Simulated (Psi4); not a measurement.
**C2HCl2F (SMILES FC=C(Cl)Cl) at PBE0/6-31G(d) (spherical functions)**

What is the vertical singlet–triplet gap of C2HCl2F at PBE0/6-31G* (spherical functions)? 

The calculation is run with Psi4 1.11.

## (1) The molecule

C2HCl2F has 6 atoms, charge 0, and is taken as a singlet. SMILES: `FC=C(Cl)Cl`. Geometry: relaxed at PBE0-D4/def2-TZVP.

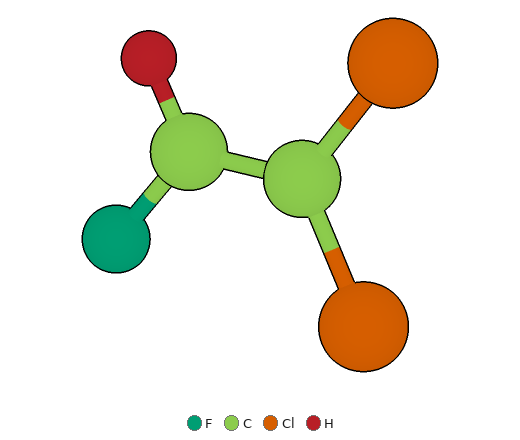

Viewed from a chosen angle; fluorine teal, carbon green, chlorine orange, hydrogen red.

## (2) A single-point energy at PBE0/6-31G(d) (spherical functions)

c2hcl2f.json reads:

```json
{
 "schema_name": "qcschema_input",
 "schema_version": 1,
 "molecule": {
  "schema_name": "qcschema_molecule",
  "schema_version": 2,
  "symbols": ["F", "C", "C", "Cl", "Cl", "H"],
  "geometry": [0.6989341, -2.74679251, 1.92103889, 0.63337951, -0.34716159, 1.20768617, -0.47146777, 0.36658797, -0.92589021, -1.89482839, -1.71430285, -2.92733695, -0.50948906, 3.48709272, -1.77037102, 1.5435094, 0.95459515, 2.49485422],
  "molecular_charge": 0,
  "molecular_multiplicity": 1,
  "fix_symmetry": "c1",
  "fix_com": true,
  "fix_orientation": true
 },
 "driver": "energy",
 "model": {
  "method": "pbe0",
  "basis": "6-31G*"
 },
 "keywords": {
  "reference": "rks",
  "puream": true,
  "e_convergence": 1e-09,
  "d_convergence": 1e-08,
  "scf_type": "pk",
  "dft_radial_points": 99,
  "dft_spherical_points": 590,
  "scf_properties": ["LOWDIN_CHARGES", "MULLIKEN_CHARGES", "DIPOLE"]
 }
}
```

Command:

```bash
psi4 --qcschema c2hcl2f.json -n 1 --memory 2200MB
```

stdout:

```text
[...]
  Running in c1 symmetry.
[...]
  Nuclear repulsion =  265.257491659886568
[...]
  Multiplicity = 1
[...]
  Nalpha       = 28
  Nbeta        = 28
[...]
    Number of basis functions: 80
[...]
   @RKS iter   1: -1096.42475502054526    1.62484e-02   4.10693e-03 ADIIS/DIIS
[...]
   @RKS iter  11: -1096.48072879020174   -3.41061e-12   6.04580e-09 DIIS
[...]
    Orbital Energies [Eh]
    ---------------------
    Doubly Occupied:
       1A   -101.729725     2A   -101.727824     3A    -24.816076
       4A    -10.353181     5A    -10.340363     6A     -9.560421
       7A     -9.558314     8A     -7.296154     9A     -7.294063
      10A     -7.285679    11A     -7.285548    12A     -7.283630
      13A     -7.283409    14A     -1.283973    15A     -0.964259
      16A     -0.877493    17A     -0.783596    18A     -0.626277
      19A     -0.569722    20A     -0.541289    21A     -0.504428
      22A     -0.472393    23A     -0.426359    24A     -0.417554
      25A     -0.366571    26A     -0.354462    27A     -0.339472
      28A     -0.266340
[...]
  @RKS Final Energy: -1096.48072879020174
   => Energetics <=
    Nuclear Repulsion Energy =            265.2574916598865684
    One-Electron Energy =               -2040.6232281423874610
    Two-Electron Energy =                 737.6456974115337744
    DFT Exchange-Correlation Energy =     -58.7606897192346480
    Empirical Dispersion Energy =           0.0000000000000000
    VV10 Nonlocal Energy =                  0.0000000000000000
    Total Energy =                      -1096.4807287902017379
[...]
 Multipole Moments:
 ------------------------------------------------------------------------------------
     Multipole            Electronic (a.u.)      Nuclear  (a.u.)        Total (a.u.)
 ------------------------------------------------------------------------------------
 L = 1.  Multiply by 2.5417464519 to convert [e a0] to [Debye]
 Dipole X            :         32.3087031          -32.0680099            0.2406932
 Dipole Y            :         -6.2349400            6.4874486            0.2525087
 Dipole Z            :         58.7493128          -58.3860555            0.3632573
 Magnitude           :                                                    0.5036365
[...]
  Mulliken Charges: (a.u.)
   Center  Symbol    Alpha    Beta     Spin     Total
       1     F     4.63511  4.63511  0.00000 -0.27023
       2     C     2.88233  2.88233  0.00000  0.23534
       3     C     3.16653  3.16653  0.00000 -0.33305
       4    CL     8.45547  8.45547  0.00000  0.08906
       5    CL     8.46308  8.46308  0.00000  0.07384
       6     H     0.39748  0.39748  0.00000  0.20504
   Total alpha = 28.00000, Total beta = 28.00000, Total charge = -0.00000
  Lowdin Charges: (a.u.)
   Center  Symbol    Alpha    Beta     Spin     Total
[...]
```

The result, in JSON:

```text
{
 "driver": "energy",
 "model": {
  "method": "pbe0",
  "basis": "6-31G*"
 },
 "success": true,
 "return_result": -1096.4807287902017,
 "properties": {
  "calcinfo_nbasis": 80,
  "calcinfo_nmo": 80,
  "calcinfo_nalpha": 28,
  "calcinfo_nbeta": 28,
  "calcinfo_natom": 6,
  "nuclear_repulsion_energy": 265.25749165988657,
  "return_energy": -1096.4807287902017,
  "scf_one_electron_energy": -2040.6232281423875,
  "scf_two_electron_energy": 737.6456974115338,
  "scf_xc_energy": -58.76068971923465,
  "scf_dipole_moment": [0.24069321357006856, 0.25250866955493034, 0.36325726325866725],
  "scf_total_energy": -1096.4807287902017,
  "scf_iterations": 11
 }
}
```

Run time: 10 s. Hardware: 1 thread of Intel Xeon Platinum 8488C (Sapphire Rapids), shared host; peak memory 0.91 GiB.

## (3) The triplet: energy and gradient at UPBE0/6-31G(d) (spherical functions)

calc.in reads:

```
memory 2200 mb

molecule mol {
  0 3
  F      0.369860    -1.453540     1.016570
  C      0.335170    -0.183710     0.639080
  C     -0.249490     0.193990    -0.489960
  Cl    -1.002700    -0.907170    -1.549080
  Cl    -0.269610     1.845290    -0.936840
  H      0.816790     0.505150     1.320220
  symmetry c1
  no_reorient
  no_com
}

set basis 6-31G*
set reference uks
set puream true
set e_convergence 1e-09
set d_convergence 1e-08
set scf_type pk
set dft_radial_points 99
set dft_spherical_points 590
set maxiter 100

E, wfn = gradient('pbe0', return_wfn=True)
oeprop(wfn, 'WIBERG_LOWDIN_INDICES', 'QUADRUPOLE', 'MULLIKEN_CHARGES')
```

Command:

```bash
psi4 -i calc.in -o calc.out -n 1
```

calc.out (excerpt; [...] marks lines left out):

```text
[...]
  Running in c1 symmetry.
[...]
  Nuclear repulsion =  265.257491662507050
[...]
  Multiplicity = 3
[...]
  Nalpha       = 29
  Nbeta        = 27
[...]
    Number of basis functions: 80
[...]
   @UKS iter   1: -1096.23524402960629    2.05759e-01   5.02260e-03 DIIS/ADIIS
[...]
   @UKS iter  13: -1096.33301296397303   -1.70530e-11   9.62790e-09 DIIS
[...]
   @S^2 Observed:                2.008279105E+00
[...]
  @UKS Final Energy: -1096.33301296397303
   => Energetics <=
    Nuclear Repulsion Energy =            265.2574916625070500
    One-Electron Energy =               -2040.3410914678224799
    Two-Electron Energy =                 737.5424442445311115
    DFT Exchange-Correlation Energy =     -58.7918574031886010
    Empirical Dispersion Energy =           0.0000000000000000
    VV10 Nonlocal Energy =                  0.0000000000000000
    Total Energy =                      -1096.3330129639730330
[...]
  -Total Gradient:
     Atom            X                  Y                   Z
    ------   -----------------  -----------------  -----------------
       1        0.004139887205     0.008935120566     0.005116762734
       2       -0.093147978486     0.034208205037    -0.173423339412
       3        0.094814615435    -0.051950551293     0.180783911390
       4       -0.003310059390    -0.001163893539    -0.005575744101
       5       -0.002718951163     0.008694016697    -0.006971279657
       6        0.000220377152     0.001264721304     0.000069020973
[...]
 Multipole Moments:
 ------------------------------------------------------------------------------------
     Multipole            Electronic (a.u.)      Nuclear  (a.u.)        Total (a.u.)
 ------------------------------------------------------------------------------------
 L = 1.  Multiply by 2.5417464519 to convert [e a0] to [Debye]
[...]
  Mulliken Charges: (a.u.)
   Center  Symbol    Alpha    Beta     Spin     Total
       1     F     4.67444  4.58112  0.09332 -0.25557
       2     C     3.40307  2.43146  0.97160  0.16547
       3     C     3.57138  2.75130  0.82008 -0.32268
       4    CL     8.48959  8.39671  0.09288  0.11370
       5    CL     8.49140  8.40498  0.08642  0.10361
       6     H     0.37012  0.43442 -0.06430  0.19546
   Total alpha = 29.00000, Total beta = 27.00000, Total charge = -0.00000
  Wiberg Bond Indices using Orthogonal Lowdin Orbitals:
[...]
```

It took 20 s on 1 thread of Intel Xeon Platinum 8488C (Sapphire Rapids), shared host; peak memory 0.91 GiB.

## (4) Summary of results

Level: PBE0/6-31G* (spherical functions).

| quantity | value |
| --- | --- |
| singlet: total energy | -1096.48073 Eh |
| singlet: dipole moment | 1.28 D |
| singlet: HOMO energy | -7.25 eV |
| singlet: LUMO energy | -0.06 eV |
| singlet: HOMO–LUMO gap | 7.19 eV |
| triplet: total energy | -1096.33301 Eh |
| triplet: dipole moment | 0.88 D |
| triplet: HOMO energy (highest over α and β) | -3.31 eV |
| triplet: ⟨S²⟩ | 2.008 |
| triplet: largest force on an atom | 10.832 eV/Å |
| vertical energy of the triplet above the singlet | 4.020 eV |

In words: At this shape the triplet lies 4.02 eV (388 kJ/mol) above the singlet.
